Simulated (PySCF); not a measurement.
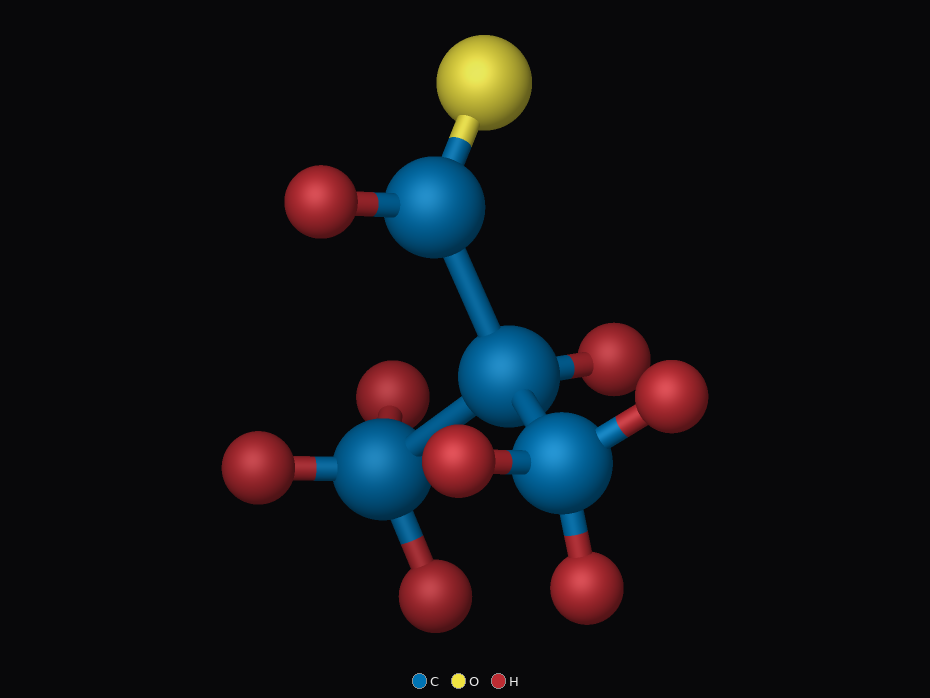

Geometry: a frame of a GFN2-xTB molecular-dynamics simulation, not a minimum. Method: PBE0/def2-SVPD, gas phase (PySCF 2.14.0). Excitations: vertical, linear response.

> What is the LUMO energy (Kohn–Sham orbital)?

−0.91 eV.

> What is the brightest of the 5 lowest singlets?

7.49 eV.

> Give the dipole moment at this level.

2.92 D.

> What is the HOMO energy (Kohn–Sham orbital)?

−7.36 eV.

Run time: the TDDFT PBE0/def2-SVPD run behind this (13 atoms in its input) took 23 s (wall time) on one thread of Arm Neoverse N1, with a peak memory of 0.72 GiB. The host was shared with other jobs, which can slow a run.
